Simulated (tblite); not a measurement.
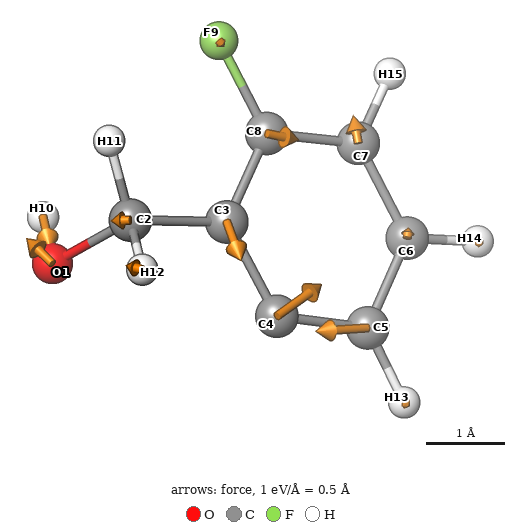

Starting geometry of C₇H₆FO (multiplicity 2) with the computed forces as orange arrows. Style: ball-and-stick. Shown at a tilt.

The calculation used GFN2-xTB geometry optimisation, gas phase (tblite 0.8.0). 

> Is this structure relaxed? If not, where do the atoms go?

It isn't relaxed: the largest force vector, on C4, is 1.77 eV/Å. The final displacements have little in common with the starting forces (cosine between the two patterns 0.12). After 106 geometry steps the energy has fallen by 26.2 kJ/mol. The atom that moves furthest after the best rigid fit is H10 (1.00 Å). By element the largest moves are H 1.00 Å, O 0.68 Å, F 0.52 Å, C 0.29 Å. Near-neighbour distances that change, for instance: O1–H10 0.999 → 0.965 Å, C4–C5 1.393 → 1.362 Å, C2–C3 1.488 → 1.514 Å, C3–C8 1.376 → 1.398 Å. Among the angles between lasting bonds that change: O1–C2–C3 104.9° → 113.5°, C2–C3–C4 117.5° → 124.0°, C4–C3–C8 120.5° → 114.7°. Among other motions, torsion angles change about C2–C3 by about 45°.

Time and hardware: the GFN2-xTB geometry optimisation behind this (15 atoms in its input) needed 0.61 s on one thread of Arm Neoverse V1, with a peak memory of 0.18 GiB. The host was shared with other jobs, which can slow a run.
